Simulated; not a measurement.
# STM images of two layers of 1T-CrSe₂

Constant-current images of two layers of 1T-CrSe₂, simulated with PBE-D3(BJ), 24 × 24 k-points in the plane, at a sample bias of −1.5 V and +1.5 V. Heights count from the topmost atom.

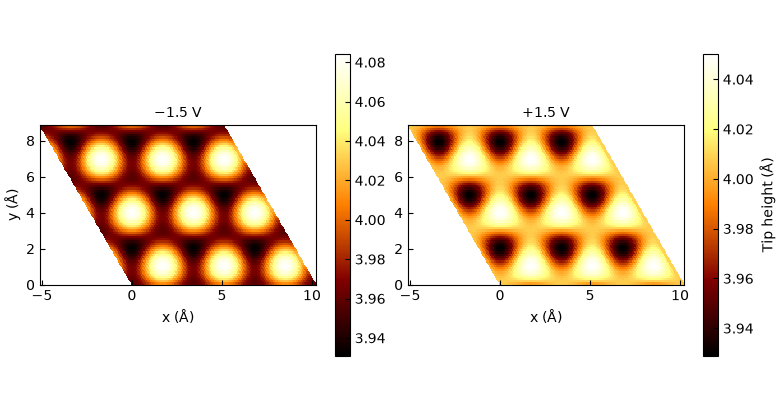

At −1.5 V, where electrons tunnel out of filled states of the sample, the tip stands highest over a Se atom of the outermost layer, and its height varies by 0.15 Å. At +1.5 V, where electrons tunnel into empty states of the sample, the tip stands highest over a Se atom of the outermost layer, and its height varies by 0.12 Å. Both polarities show the maximum at the same kind of site. The images rest on the density of states at the tip's centre (Tersoff–Hamann), without a real tip's shape or forces. The sheet is a model: the run doesn't tell whether it can be made.

Run time: 1.7 min on 4 threads of Intel Xeon Platinum 8375C at 2.90GHz (Ice Lake), shared host (SCF and DOS, PBE-D3(BJ), spin-polarised, CrSe2, 6 atoms, k-mesh 24×24×1, cutoff 420 eV).
